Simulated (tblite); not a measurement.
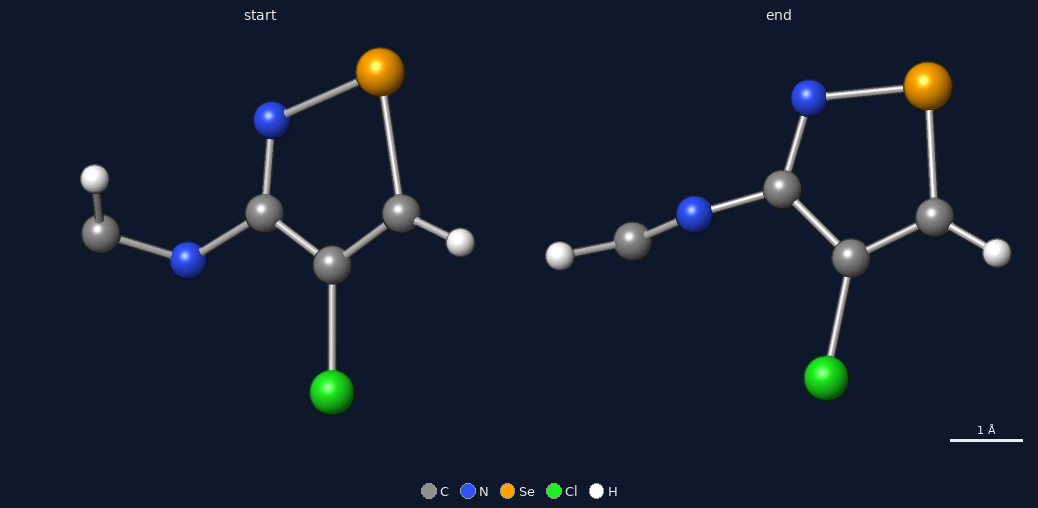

The structure of C4H2ClN2Se (multiplicity 2) before (left) and after (right) a relaxation, at one scale.

The picture is a ball-and-stick view, seen at a tilt.

The calculation used tblite 0.8.0, GFN2-xTB geometry optimisation, gas phase. 

### Summarise the run.

The energy falls by 178.1 kJ/mol in 59 geometry steps. The atom that moves furthest after the best rigid fit is an H atom (1.53 Å). By element the largest moves are H 1.53 Å, N 0.99 Å, Se 0.47 Å, C 0.46 Å, Cl 0.43 Å. Near-neighbour distances that change, for instance: N–Se 1.957 → 1.774 Å, C–Se 2.017 → 1.856 Å, C–N 1.455 → 1.314 Å, C–N 1.309 → 1.207 Å. Bond angles that change, for instance: C–N–C 116.7° → 154.6°, N–C–H 115.1° → 125.8°, N–Se–C 80.7° → 90.2°. Among other motions, torsion angles change about C–N by about 180°, C–N by about 145°. The run took 1.5 s on 1 thread of AMD EPYC, on a shared host.
